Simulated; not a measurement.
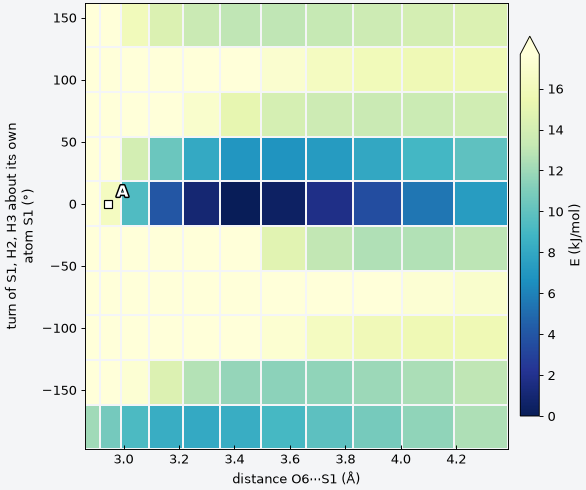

The pair H₂S···CH₂O₂. The turn is about an axis along (0.97, 0.12, 0.21) in the frame of the relaxed pair, normal to the line between the partners. First axis: distance O6···S1. Second axis: turn of S1, H2, H3 about its own atom S1. The grid has 11 × 10 points. Points are written as (first, second). Energies are in kJ/mol, from the lowest grid point. Energies and slopes of some neighbouring points disagree (a jump in structure or state, or too coarse a mesh). The calculation used an electronic-structure code, RKS PBE0-D4/def2-SVPD.

In the figure: one coloured cell a grid point, one colour for all values above the top of the scale, the point A.

Question: Which way does the force act at A, and how strong is it?

Answer: A, at (2.945 Å, 0°), is not a stationary point. The computed force is 93 kJ/mol for each Å towards larger values of distance O6···S1 and 0.22 kJ/mol for each degree towards larger values of the second coordinate.

Time and hardware: the run behind this (8 atoms in its input) took 9.4 min (wall time) on one thread of Arm Neoverse V2. The host was shared with other jobs. The program was a development build.
